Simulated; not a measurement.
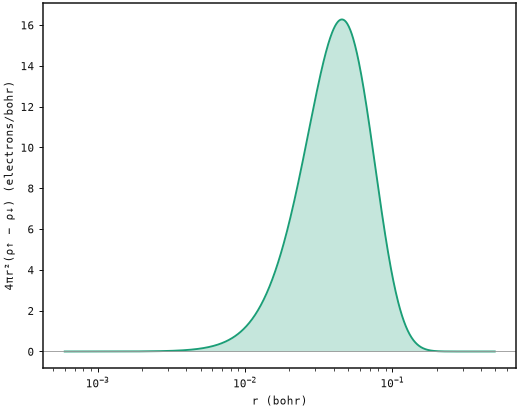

System: the polonium ion Po⁷⁵⁺, configuration [He] 2s2 2p5 (high spin). Theory: scalar-relativistic Kohn-Sham, r2SCAN, spin-polarised, spherical densities, finite nucleus (computed with the in-house radial solver).

The plot shows the radial spin density.

**What does the plot show?**

The curve integrates to 1 unpaired electron, held by 2p (+1). Its largest value, 16.3 electrons/bohr, lies near r = 0.046 bohr. Regions of the opposite sign are negligible.

Run time: the run behind this took 0.07 s of wall time on one thread (processor not recorded).
